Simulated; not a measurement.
**Cu(111): molecular dynamics**

The plan is to see how the atoms of the slab or sheet move when hot. The start is relaxed first. Runs: 280 steps of 3 fs under a Nosé-Hoover thermostat at 700 K; 300 steps of 4.5 fs under a Langevin thermostat at 1400 K. The slab cell is 2×2, 3 layers thick.

All numbers below are computed with an electronic-structure code (DFT PBEsol, plane waves, PAW, scalar-relativistic, no spin polarisation).

### Step 1. The structure to begin with

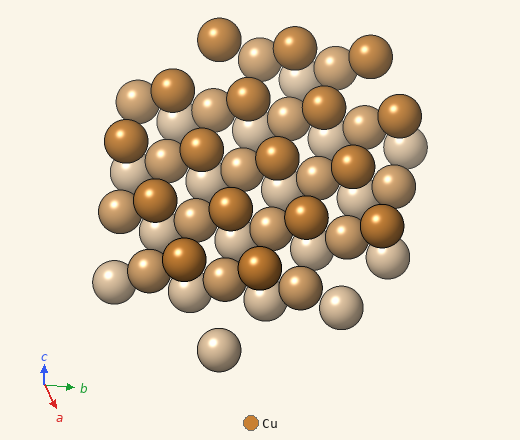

Start, viewed from above, slightly tilted; copper orange. Each atom of the cell is drawn once, with copies of the slab's atoms added to fill out the patch; deeper layers are paler.

Structure file:

```
Cu
1.0
     5.10531    0.00000    0.00000
     2.55266    4.42133    0.00000
     0.00000    0.00000   15.16847
Cu
12
Cartesian
  1.2763 0.7369 1.0000
  3.8290 0.7369 1.0000
  2.5527 2.9476 1.0000
  5.1053 2.9476 1.0000
  0.0000 1.4738 3.0842
  2.5527 1.4738 3.0842
  1.2763 3.6844 3.0842
  3.8290 3.6844 3.0842
  0.0000 0.0000 5.1685
  2.5527 0.0000 5.1685
  1.2763 2.2107 5.1685
  3.8290 2.2107 5.1685
```

### Step 2. Preparing the start

Contents of input.yaml:

```yaml
accuracy: low
crystal:
  lattice:
    - [5.105311, 0.0, 0.0]
    - [2.552655, 4.421329, 0.0]
    - [0.0, 0.0, 15.168469]
  atoms:
    - { symbol: Cu, position: [0.1666667, 0.1666667, 0.0659262] }
    - { symbol: Cu, position: [0.6666667, 0.1666667, 0.0659262] }
    - { symbol: Cu, position: [0.1666667, 0.6666667, 0.0659262] }
    - { symbol: Cu, position: [0.6666667, 0.6666667, 0.0659262] }
    - { symbol: Cu, position: [-0.1666667, 0.3333333, 0.203332] }
    - { symbol: Cu, position: [0.3333333, 0.3333333, 0.203332] }
    - { symbol: Cu, position: [-0.1666667, 0.8333333, 0.203332] }
    - { symbol: Cu, position: [0.3333333, 0.8333333, 0.203332] }
    - { symbol: Cu, position: [0.0, 0.0, 0.3407377] }
    - { symbol: Cu, position: [0.5, 0.0, 0.3407377] }
    - { symbol: Cu, position: [0.0, 0.5, 0.3407377] }
    - { symbol: Cu, position: [0.5, 0.5, 0.3407377] }
basis:
  ecutwfc: 420.0
kpoints:
  mp_grid: { grid: [2, 2, 1] }
hamiltonian:
  xc: pbesol
  pseudopotentials: { kind: paw, paw: { folder: soft_1 } }
scf:
  occupations: { method: fermi_dirac, width: 0.15 }
  lower_state_search: "off"
relax:
  f_tol: 0.08
  max_steps: 25
  adjacent_minimum: "off"
  constraints: [{ sites: [0, 1, 2, 3] }]
```

The run is started by

```sh
> dft run input.yaml --threads 2 --pin off --max-ram 5120MiB --backend cpu --events-out ev --progress --plain --runs-dir out
```

The log of the run, cut to the lines that bear on the results:

```text
Warning: the atoms were moved onto the symmetric positions of the space group found under crystal.symmetry.tolerance 1.0e-5 (fractional; no operation is sought that the atoms, as they stand in a round, miss by more than twice it, and no atom is moved by as much as it), and the run uses [...]
Warning: <dir> the record states the generating functional pbe (its physics header spells it `PBE`), which answers neither for hamiltonian.xc's functional nor for the pbesol family's — results may be inconsistent (PPs are generated against a specific XC)
Warning: crystal.symmetry: narrowed to the stabiliser of the relax constraints — unitary ops 48 → 24; lowered at sites 0, 1, 2, 3, 8, 9, 10, 11 (the operations that carried what is held of a site onto what its image site leaves free; the constrained walk keeps no symmetry that its [...]
Warning: RAYON_NUM_THREADS=2 ignored (pool sized by the plan → 2); use --threads N
band count auto-derived: 140 (N_el = 228.0; filled up to band 114; 137 by the electrons, moments and atoms)
[...]
Pseudopotentials: kind: paw
Pseudopotential: Cu, paw, valence charge 19, recommended cutoff 420 eV (normal), <dir>
Functional definition: PBEsol
[...]
Crystal: 12 atoms, lattice volume = 342.387 Å³
Basis set: ecut = 420 eV, 6741 PW (Γ), exchange–correlation on 72×72×216 points (8 copies of the dense FFT grid, shifted against one another)
Bands: 140, of which v1, the nominal top of the filled ones, is band 114 counted from 1 (113 counted from 0)
Symmetry: 24 space group operations
k-points: 2 of 4
[...]
SCF iter   1: F=—  HF=-79071.399074 eV  |F-HF|=—  |Δ(HF+E_count)|=         —  Δρ=1.85e-1  dr2=7.04e1  ethr=3.10e-3  ⟨swp⟩=6.5  Hψ=1091  notcnv=0  defer=9
[...]
relax step   1: F+E_penalty+E_count = -79059.20256158 eV  Δ(F+E_penalty+E_count) = +0.000e0 eV  max|allowed force component| = 3.390e-1 eV/Å  Δτ_max = 0.0000 Å  (12 SCF iters, dr2 threshold 1.00e-4 eV, accepted)
[...]
SCF iter   2: F=—  HF=-79059.320144 eV  |F-HF|=—  |Δ(HF+E_count)|=   3.05e-3  Δρ=9.23e-3  dr2=2.12e-1  ethr=6.50e-5  ⟨swp⟩=2.0  Hψ=486  notcnv=0  defer=20
```

### Step 3. The output, continued: start relaxed

The log, continued, cut to the lines that bear on the results:

```text
SCF iter   3: F=—  HF=-79059.296797 eV  |F-HF|=—  |Δ(HF+E_count)|=   2.33e-2  Δρ=6.08e-3  dr2=8.68e-2  ethr=6.50e-5  ⟨swp⟩=2.0  Hψ=489  notcnv=0  defer=20
[...]
relax step   2: F+E_penalty+E_count = -79059.28357223 eV  Δ(F+E_penalty+E_count) = -8.101e-2 eV  max|allowed force component| = 2.491e-1 eV/Å  Δτ_max = 0.0683 Å  (9 SCF iters, dr2 threshold 7.18e-6 eV, accepted)
[...]
relax step   3: F+E_penalty+E_count = -79059.34577064 eV  Δ(F+E_penalty+E_count) = -6.220e-2 eV  max|allowed force component| = 1.047e-1 eV/Å  Δτ_max = 0.1793 Å  (12 SCF iters, accepted)
[...]
relax step   4: F+E_penalty+E_count = -79059.35517084 eV  Δ(F+E_penalty+E_count) = -9.400e-3 eV  max|allowed force component| = 3.414e-3 eV/Å  Δτ_max = 0.0430 Å  (11 SCF iters, accepted)
SCF converged after 11 iterations
Free energy (F): -79059.355171 eV
[...]
E sigma→0 (E₀):  -79059.067805 eV
[...]
    - { symbol: Cu, position: [0.6666666666666666, 0.16666666666666663, 0.06592621666666668] }
    - { symbol: Cu, position: [0.16666666666666669, 0.6666666666666665, 0.06592621666666668] }
    - { symbol: Cu, position: [0.6666666666666667, 0.6666666666666664, 0.06592621666666668] }
    - { symbol: Cu, position: [-0.16666666666666669, 0.33333333333333326, 0.19657313906256024] }
    - { symbol: Cu, position: [0.33333333333333337, 0.3333333333333332, 0.19657313906256024] }
    - { symbol: Cu, position: [-0.16666666666666666, 0.8333333333333331, 0.19657313906256024] }
    - { symbol: Cu, position: [0.3333333333333333, 0.8333333333333333, 0.19657313906256024] }
    - { symbol: Cu, position: [-1.4834756305104344e-18, -9.685832856857844e-26, 0.32724585407904355] }
    - { symbol: Cu, position: [0.49999999999999994, -6.617444900424222e-24, 0.32724585407904355] }
    - { symbol: Cu, position: [2.7755575615628914e-17, 0.49999999999999994, 0.32724585407904355] }
    - { symbol: Cu, position: [0.5, 0.49999999999999994, 0.32724585407904355] }
```

It took 13 s on 2 threads of Arm Neoverse V2, shared host; peak memory 0.68 GiB.

Step by step:

```
step  energy from step 1 (eV/cell)  largest force component (eV/Å)
   1                        0.0000                          0.3390
   2                       -0.0810                          0.2492
   3                       -0.1432                          0.1047
   4                       -0.1526                          0.0034
```

Step 1 is the start. 4 atoms are held fixed.

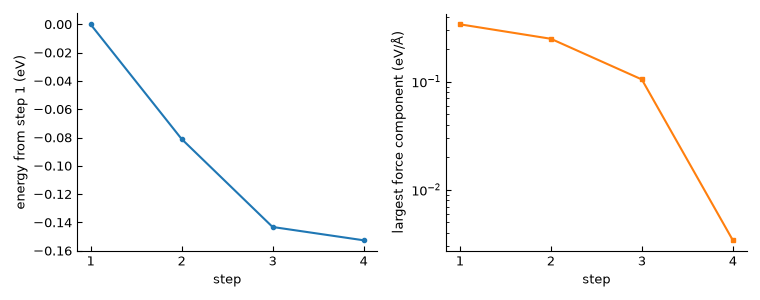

How energy and force went from step to step.

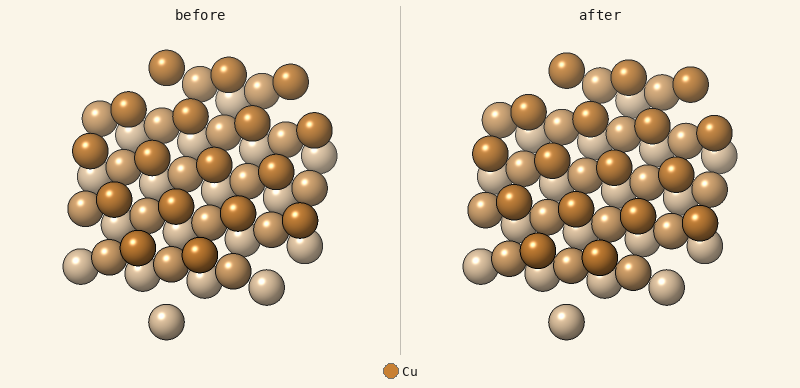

Before and after, at one scale. Each atom of the cell is drawn once, with copies of the slab's atoms added to fill out the patch; deeper layers are paler.

The largest move, 0.20 Å, is shared by several atoms, Cu12 among them.

### Step 4. Run 1

280 steps of 3 fs under a Nosé-Hoover thermostat at 700 K, from the relaxed start.

Contents of input.yaml:

```yaml
accuracy: low
crystal:
  lattice:
    - [5.105311, 0.0, 0.0]
    - [2.552655, 4.421329, 0.0]
    - [0.0, 0.0, 15.168469]
  atoms:
    - { symbol: Cu, position: [0.16666667, 0.16666668, 0.06592622] }
    - { symbol: Cu, position: [0.66666665, 0.16666672, 0.06592622] }
    - { symbol: Cu, position: [0.16666668, 0.6666667, 0.06592622] }
    - { symbol: Cu, position: [0.66666666, 0.66666673, 0.06592622] }
    - { symbol: Cu, position: [-0.16666665, 0.33333333, 0.19657314] }
    - { symbol: Cu, position: [0.33333333, 0.33333337, 0.19657314] }
    - { symbol: Cu, position: [-0.16666664, 0.83333335, 0.19657314] }
    - { symbol: Cu, position: [0.33333335, 0.83333338, 0.19657314] }
    - { symbol: Cu, position: [0.0, 0.0, 0.32724585] }
    - { symbol: Cu, position: [0.49999998, 3.0e-08, 0.32724585] }
    - { symbol: Cu, position: [2.0e-08, 0.50000002, 0.32724585] }
    - { symbol: Cu, position: [0.5, 0.50000005, 0.32724585] }
basis:
  ecutwfc: 420.0
kpoints:
  mp_grid: { grid: [2, 2, 1] }
hamiltonian:
  xc: pbesol
  pseudopotentials: { kind: paw, paw: { folder: soft_1 } }
scf:
  occupations: { method: fermi_dirac, width: 0.15 }
  lower_state_search: "off"
md:
  timestep: 3
  n_steps: 280
  ensemble: nvt_nose_hoover
  temperature: 700.0
  initial_velocities: maxwell_boltzmann
  seed: 361008
  nose_hoover: { tau: 100.0, chain_length: 3 }
  constraints: [{ sites: [0, 1, 2, 3] }]
```

The run is started by

```sh
> dft run input.yaml --threads 2 --pin off --max-ram 5120MiB --backend cpu --events-out ev --progress --plain --runs-dir out
```

The log of the run, cut to the lines that bear on the results:

```text
Warning: md: disabling space-group detection — thermal motion breaks the input geometry's symmetry, so no spatial operation reduces the k-mesh or symmetrises the density; time reversal is kept, so that k and −k are solved as one point where they differ and the mesh holds both, and exact [...]
Warning: <dir> the record states the generating functional pbe (its physics header spells it `PBE`), which answers neither for hamiltonian.xc's functional nor for the pbesol family's — results may be inconsistent (PPs are generated against a specific XC)
Warning: RAYON_NUM_THREADS=2 ignored (pool sized by the plan → 2); use --threads N
band count auto-derived: 140 (N_el = 228.0; filled up to band 114; 137 by the electrons, moments and atoms)
[...]
[... 3 set-up lines as earlier in the session ...]
[...]
Crystal: 12 atoms, lattice volume = 342.387 Å³
Basis set: ecut = 420 eV, 6741 PW (Γ), exchange–correlation on 72×72×216 points (8 copies of the dense FFT grid, shifted against one another)
Bands: 140, of which v1, the nominal top of the filled ones, is band 114 counted from 1 (113 counted from 0)
Symmetry: 1 space group operations
k-points: 4
[...]
SCF iter   1: F=—  HF=-79071.574197 eV  |F-HF|=—  |Δ(HF+E_count)|=         —  Δρ=1.82e-1  dr2=6.84e1  ethr=3.10e-3  ⟨swp⟩=7.0  Hψ=2263  notcnv=0  defer=31
[...]
md step     0: t =     0.00 fs  T =   700.0 K  F+E_penalty+E_count = -79059.35517085 eV  E_kin = 0.723856 eV  conserved = -79058.63131485 eV  (15 SCF iters)
[...]
md step    10: t =    30.00 fs  T =   186.0 K  F+E_penalty+E_count = -79058.81630435 eV  E_kin = 0.192294 eV  conserved = -79058.62904349 eV  (9 SCF iters)
[...]
md step    20: t =    60.00 fs  T =   490.6 K  F+E_penalty+E_count = -79059.09287785 eV  E_kin = 0.507370 eV  conserved = -79058.63096043 eV  (10 SCF iters)
[...]
md step    30: t =    90.00 fs  T =   282.7 K  F+E_penalty+E_count = -79058.78091465 eV  E_kin = 0.292317 eV  conserved = -79058.62916472 eV  (10 SCF iters)
[...]
md step    39: t =   117.00 fs  T =   631.1 K  F+E_penalty+E_count = -79059.04906292 eV  E_kin = 0.652619 eV  conserved = -79058.63048209 eV  (4 SCF iters)
md step    40: t =   120.00 fs  T =   694.3 K  F+E_penalty+E_count = -79059.09709221 eV  E_kin = 0.717916 eV  conserved = -79058.63065747 eV  (11 SCF iters)
```

### Step 5. The output, continued: dynamics from the start

Output, continued, cut to the lines that bear on the results:

```text
md step    41: t =   123.00 fs  T =   744.6 K  F+E_penalty+E_count = -79059.13123157 eV  E_kin = 0.769996 eV  conserved = -79058.63074451 eV  (6 SCF iters)
[...]
md step    61: t =   183.00 fs  T =   552.0 K  F+E_penalty+E_count = -79058.75677613 eV  E_kin = 0.570861 eV  conserved = -79058.62973192 eV  (7 SCF iters)
[...]
md step    81: t =   243.00 fs  T =   413.5 K  F+E_penalty+E_count = -79058.49464309 eV  E_kin = 0.427644 eV  conserved = -79058.62871537 eV  (6 SCF iters)
[...]
md step   101: t =   303.00 fs  T =   469.9 K  F+E_penalty+E_count = -79058.37088803 eV  E_kin = 0.485948 eV  conserved = -79058.62770642 eV  (6 SCF iters)
[...]
md step   121: t =   363.00 fs  T =   289.6 K  F+E_penalty+E_count = -79058.03459540 eV  E_kin = 0.299424 eV  conserved = -79058.62693324 eV  (5 SCF iters)
[...]
SCF converged after 11 iterations
Free energy (F): -79058.667839 eV
[...]
E sigma→0 (E₀):  -79058.359915 eV
Entropy (-TS):   -0.615847 eV (-51.321 meV/atom)
Fermi energy:    4.025575 eV
[...]
--- Forces (eV/Å), atoms counted from 1 ---
  atom   1  Cu    -0.00961763     0.23799304    -0.35887556
  atom   2  Cu    -0.03290087     0.18066921     0.14541861
  atom   3  Cu     0.17768745     0.53532840    -0.92128892
  atom   4  Cu    -0.01968848     0.12589991     0.27244117
  atom   5  Cu    -0.76998135     0.79148177    -0.26874013
  atom   6  Cu     1.19809081    -1.89317359     1.03387442
  atom   7  Cu    -1.67723278     0.91177005     0.25932360
  atom   8  Cu     1.05634108    -0.93961719     0.43277105
[...]
--- MD trajectory: 280 steps, t = 0.0 → 840.0 fs ---
  final state: T = 531.8 K   F+E_penalty+E_count = -79058.66783866 eV   E_kin = 0.549969 eV
  conserved energy: peak-to-peak 5.055e-3 eV (4.212e-4 eV/atom) over 840.0 fs
```

It took 19 min on 2 threads of Arm Neoverse V2, shared host; peak memory 0.96 GiB.

### Step 6. What the atoms did

One step in 15; energies are changes from step 0; msd is the mean square displacement from the start, of the atoms that may move:

```csv
time (fs),T (K),potential energy change (meV/atom),conserved energy change (meV/atom),msd Cu (Å²)
0.0,700,0.0,0.00,0.000
45.0,252,39.9,0.12,0.021
90.0,283,47.9,0.18,0.036
135.0,776,21.5,0.07,0.050
180.0,482,55.3,0.16,0.095
225.0,287,80.7,0.27,0.133
270.0,911,37.1,0.10,0.137
315.0,659,68.1,0.18,0.162
360.0,277,110.7,0.37,0.174
405.0,1074,56.9,0.22,0.125
450.0,1069,63.0,0.15,0.114
495.0,448,112.3,0.40,0.112
540.0,905,63.9,0.19,0.063
585.0,1066,33.5,0.06,0.036
630.0,471,64.6,0.21,0.033
675.0,475,49.7,0.17,0.029
720.0,736,25.8,0.07,0.035
765.0,165,76.0,0.24,0.060
810.0,762,32.6,0.10,0.043
840.0,532,57.3,0.20,0.050
```

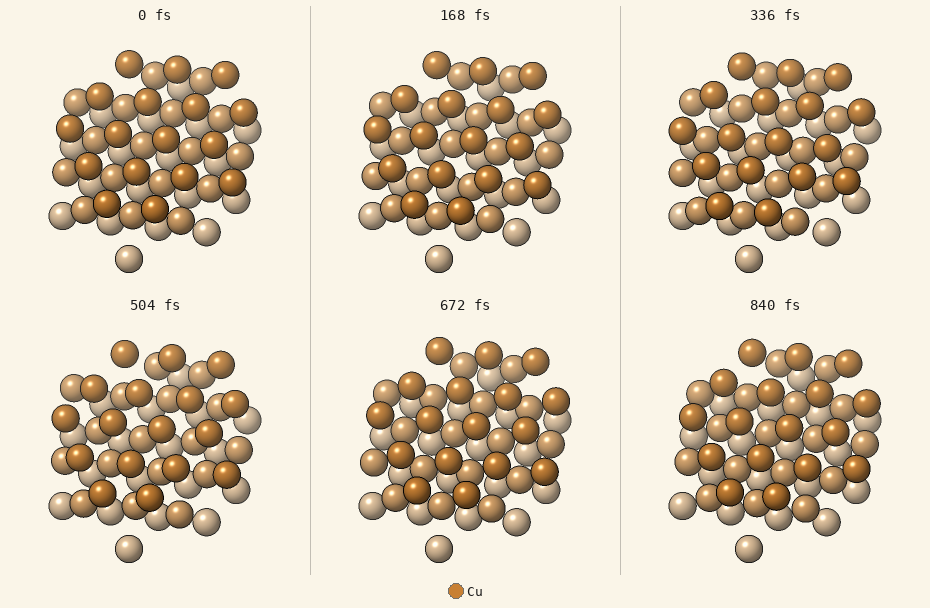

Six frames of the run, seen from above, slightly tilted. Each atom of the cell is drawn once, with copies of the slab's atoms added to fill out the patch; deeper layers are paler. Atoms are followed across the cell's faces.

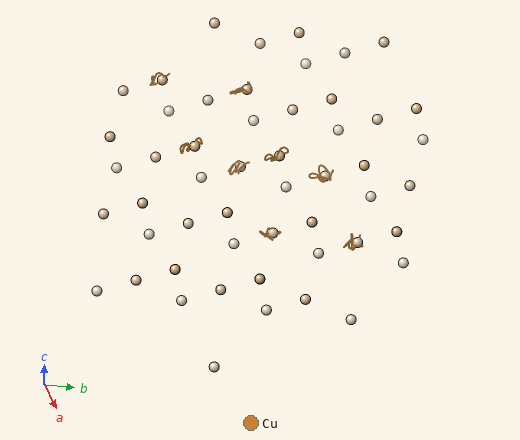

The track of every atom over the whole run, drawn from its starting place (pale balls).

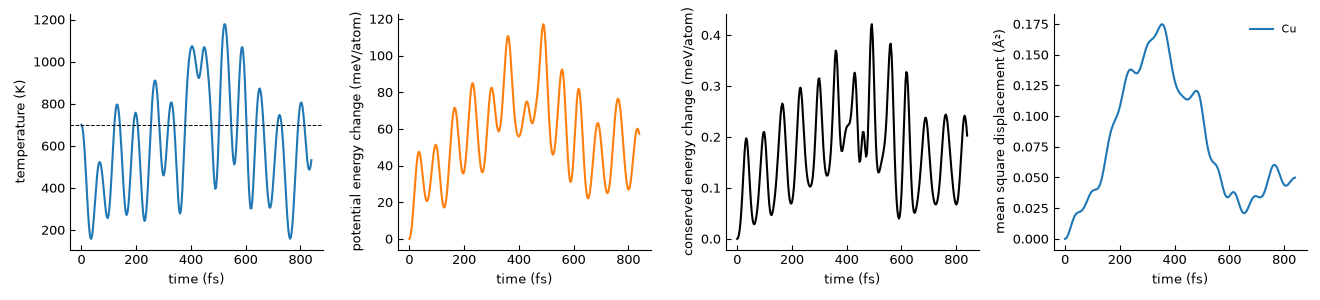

Traces against time; each panel has its own scale. The dashed line is the set temperature.

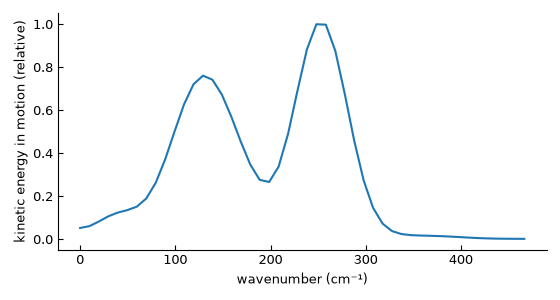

Power spectrum of the mass-weighted velocities; a run of 840 fs resolves no finer than about 79 cm⁻¹.

Maxima of the velocity power spectrum (cm⁻¹, relative height; resolution about 79 cm⁻¹): 130 (76), 250 (100).

(Part 1 of 2 ends here.)
